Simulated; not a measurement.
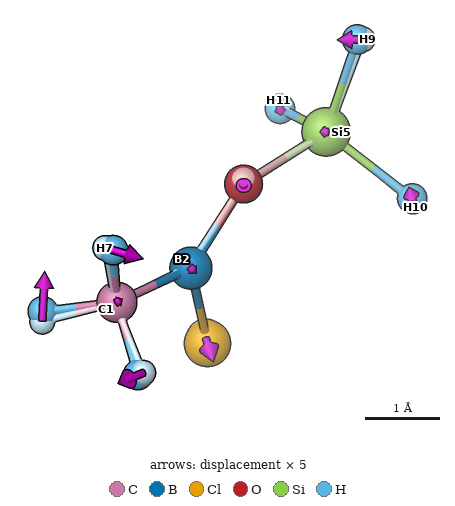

This is a relaxation of CH₆BClOSi. The starting structure is drawn faded, the final one solid; purple arrows show the displacements, magnified 5 times. The two geometries are superimposed by the best rigid fit.

A ball-and-stick model, seen from a free direction.

The start comes from PBE-D4/def2-SVP.

Method: RKS PBE0-D4/def2-TZVP.

Input file:
```yaml
crystal:
  periodic: [false, false, false]
  atoms:
    - {symbol: C, position_ang: [-0.749403, -1.006030, 1.686567]}
    - {symbol: B, position_ang: [0.000437, -0.554250, 0.385963]}
    - {symbol: Cl, position_ang: [1.222903, -1.651325, -0.365098]}
    - {symbol: O, position_ang: [-0.217398, 0.647277, -0.203798]}
    - {symbol: Si, position_ang: [0.505197, 1.316659, -1.601094]}
    - {symbol: H, position_ang: [-0.029872, -1.071180, 2.531133]}
    - {symbol: H, position_ang: [-1.555705, -0.302185, 1.969021]}
    - {symbol: H, position_ang: [-1.174243, -2.024474, 1.572618]}
    - {symbol: H, position_ang: [-0.139992, 2.658523, -1.766481]}
    - {symbol: H, position_ang: [1.982180, 1.474778, -1.392861]}
    - {symbol: H, position_ang: [0.221297, 0.455107, -2.795369]}
basis:
  gaussian: {orbitals: def2-TZVP}
hamiltonian: {xc: pbe0, dispersion: d4}
relax: {f_tol: 0.005, max_steps: 150}
```

Question: Which element moves most?

Answer: Hydrogen: up to 0.14 Å, against 0.08 Å for chlorine.

Question: What did the optimiser do to the structure, and how much energy did it gain?

Answer: The energy falls by 1.30 kcal/mol in 12 accepted moves (13 points after the start). Largest force component: 0.61 eV/Å at the start, 0.003 eV/Å at the end. The line search rejected the trial step at point 10 of the run, counted from 0. The forces were under the threshold at step 6 (counted from 0), but the run went on from there. The largest move after the best rigid fit is that of H8, 0.14 Å. Largest moves by element: H 0.14 Å, Cl 0.08 Å, O 0.05 Å, B 0.03 Å, Si 0.03 Å, C 0.02 Å. Some distances before and after: O4–Si5 1.710 → 1.665 Å, Si5–H10 1.500 → 1.482 Å, C1–H6 1.111 → 1.094 Å, B2–Cl3 1.806 → 1.791 Å. Among the angles between lasting bonds that change: B2–O4–Si5 129.4° → 132.3°. The run took roughly 3 core-minutes on a shared host.
